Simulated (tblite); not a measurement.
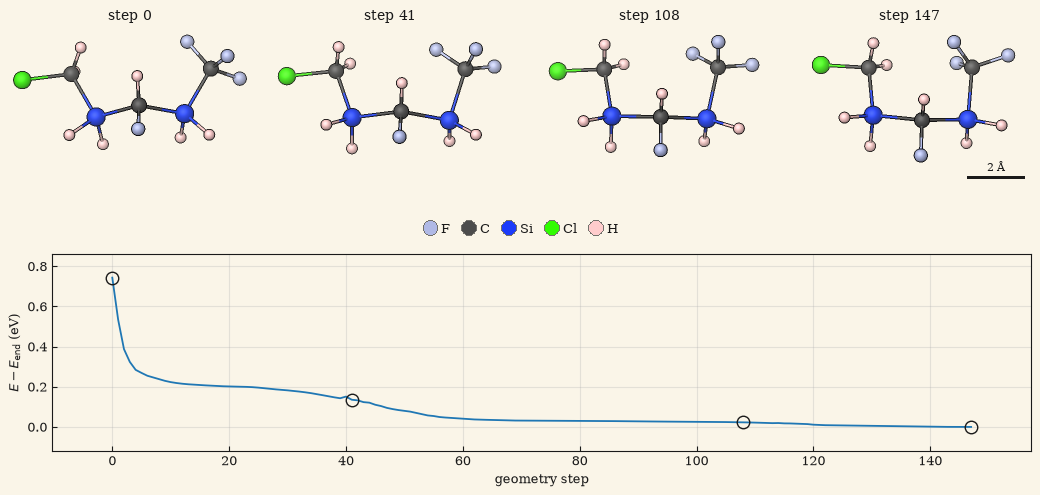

Frames of a relaxation of C3H7ClF4Si2, marked on the history of the run. A ball-and-stick model, seen at a tilt.

Computed with tblite 0.8.0, GFN2-xTB geometry optimisation, gas phase. 

Q: What happens along the run?

A: The largest move after the best rigid fit is that of an F atom, 2.04 Å. Largest moves by element: F 2.04 Å, H 1.19 Å, Cl 1.19 Å, C 0.71 Å, Si 0.32 Å. Among the contacts that change: C–Si 1.874 → 1.953 Å, C–Si 1.864 → 1.940 Å, C–Si 1.849 → 1.910 Å, C–F 1.390 → 1.344 Å. Among the angles between lasting bonds that change: C–Si–C 112.9° → 104.8°, H–Si–H 106.1° → 114.1°, Si–C–F 105.9° → 113.2°. Among other motions, groups turn about C–Si by about 50°, C–Si by about 40°, C–Si by about 40°. Over 147 geometry steps the energy falls by 0.744 eV. From step 0 to 41: the Cl atom moves most (0.70 Å), energy −0.608 eV. From step 41 to 108: an F atom moves most (0.71 Å), energy −0.113 eV. From step 108 to 147: an F atom moves most (0.89 Å), energy −0.023 eV.

Timing: the GFN2-xTB geometry optimisation behind this (17 atoms in its input) took 2.8 s of wall time on one thread of Arm Neoverse N1, with a peak memory of 0.18 GiB. The host was shared, so the time is rough.
